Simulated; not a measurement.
The system is Ge wire along [110], 12 atoms a period, H-terminated.

The structure is that after relaxation.

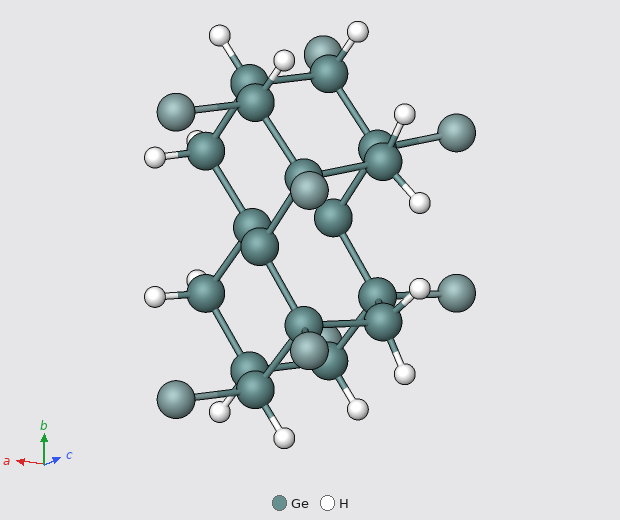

The structure (germanium teal, hydrogen white). Some periodic images of atoms are drawn too.

The cell holds 24 atoms: 12 Ge and 12 H. Cell: a = 14.361 Å, b = 17.493 Å, c = 4.301 Å, α = 90.0°, β = 90.0°, γ = 90.0°. Vacuum lies along a and b. The structure's axis is c.

```xyz
24
Lattice="14.3610 0.0000 0.0000 0.0000 17.4930 0.0000 0.0000 0.0000 4.3011" Properties=species:S:1:pos:R:3
Ge    5.7410    6.6757    0.0000
H     6.3524   14.0455    0.0000
Ge    7.2522    4.7186    0.0000
Ge    7.1139    8.7465    0.0000
H    10.8572    6.7916    0.9137
H    10.8572   10.7014    0.9137
H     3.7498    5.1002    2.1506
H     3.2834    7.5442    2.1506
H     3.7498   12.3928    2.1506
H     3.2834    9.9488    2.1506
Ge    4.4266    6.4973    2.1506
Ge    4.4266   10.9957    2.1506
Ge    8.5719    4.7148    2.1506
Ge    8.5719   12.7782    2.1506
Ge    8.4866    8.7465    2.1506
H     9.5008    3.4654    2.1506
H     9.5008   14.0276    2.1506
Ge    9.9350    6.7505    2.1506
Ge    9.9350   10.7425    2.1506
H    10.8572    6.7916    3.3874
H    10.8572   10.7014    3.3874
Ge    5.7410   10.8173    0.0000
H     6.3524    3.4475    0.0000
Ge    7.2522   12.7744    0.0000
```

Computed with an electronic-structure code: DFT PBE, plane waves, PAW; relaxation at a fixed period. Run with stretch 1.04, cutoff 420 eV, 1×1×14 k-mesh, Fermi-Dirac occupations, smearing width 0.05 eV, PAW set soft 2. Values taken over the cell's volume include its vacuum.

Q: Give the electronic bands at this level of theory.

The 180 valence electrons fill 90 bands exactly, which allows a gap. The path shows a direct gap of 1.66 eV (valence top at Γ, conduction bottom at Γ).

The electronic bands at the labelled points (eV, zero at the Fermi level; v1 is the highest filled band, c1 the lowest empty one):

```
point     v4     v3     v2     v1    c1    c2    c3    c4
    Γ  -1.31  -1.28  -1.05  -0.82  0.84  0.92  0.97  1.01
    Z  -1.92  -1.85  -1.78  -1.62  2.02  2.39  2.46  2.62
```

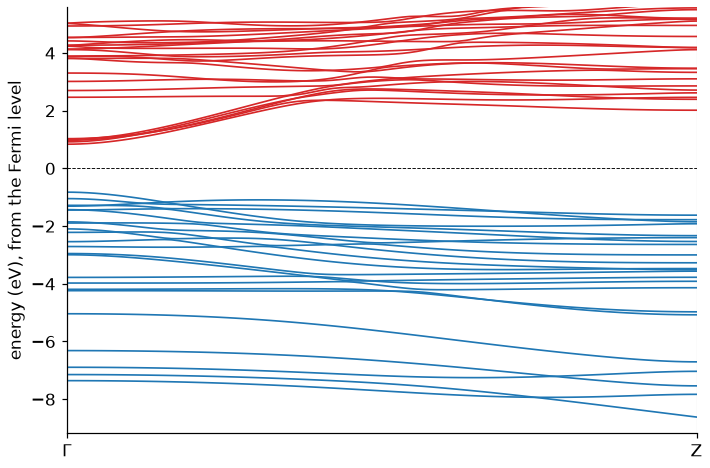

Electronic bands along the path; lines of filled and empty bands in two colours.

The run (relaxation of atoms and bands, PBE, GeH, 24 atoms, k-mesh 1×1×14, cutoff 420 eV) took 4.6 min on 4 threads of Arm Neoverse V1, shared host.

[Logs are printed without paths, hosts, clocks, repeated set-up lines and the standing remarks that a program may print on its own settings, such as how far it seeks lower states.]

[Hosts, paths, dates, database ids (printed as entryN), source tags and the programs' standing remarks are cut or masked in the printed files.]
